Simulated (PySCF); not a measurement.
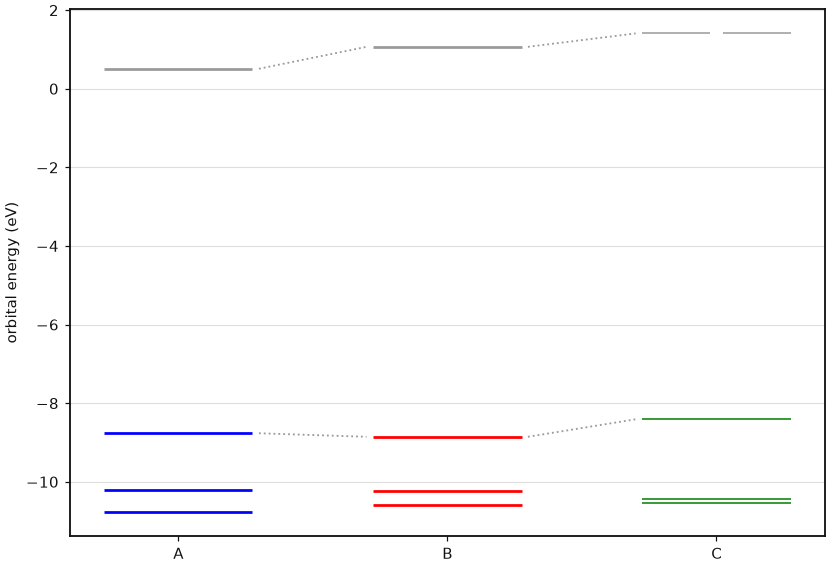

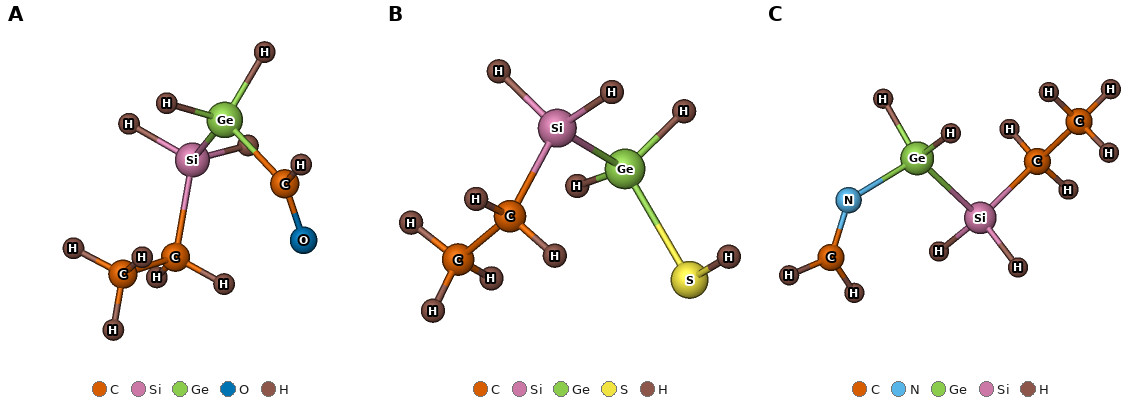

Related molecules: A is C₃H₁₀GeOSi, SMILES CC[SiH2][GeH2][CH]=O, singlet; B is C₂H₁₀GeSSi, SMILES CC[SiH2][GeH2][SH], singlet; C is C₃H₁₁GeNSi, SMILES C=[N][GeH2][SiH2]CC, singlet. Frontier orbital energies, ωB97X-D/def2-SVPD in PySCF, at a GFN2-xTB geometry (no frequency check); drawn are at most three filled levels and, in grey, the LUMO with any level within 0.03 eV of it; dotted lines join the HOMOs and the LUMOs.

What does the change do to the frontier levels?

Answer. From A to B the HOMO falls by 0.09 eV and the LUMO rises by 0.56 eV, so the separation goes from 9.27 to 9.92 eV. From A to C the HOMO rises by 0.36 eV and the LUMO rises by 0.90 eV, so the separation goes from 9.27 to 9.82 eV.

Limits of at least one run: empty levels above zero depend strongly on the basis; one conformer of a flexible molecule; the tight-binding geometry is rougher than a DFT one and adds to the error.

Run times: 3 timed runs behind this (TDDFT wB97X-D/def2-SVPD; inputs of 15 to 17 atoms) took 35 to 44 s of wall time each, on one thread of AMD EPYC 9R45. The hosts were shared with other jobs, which can slow a run.
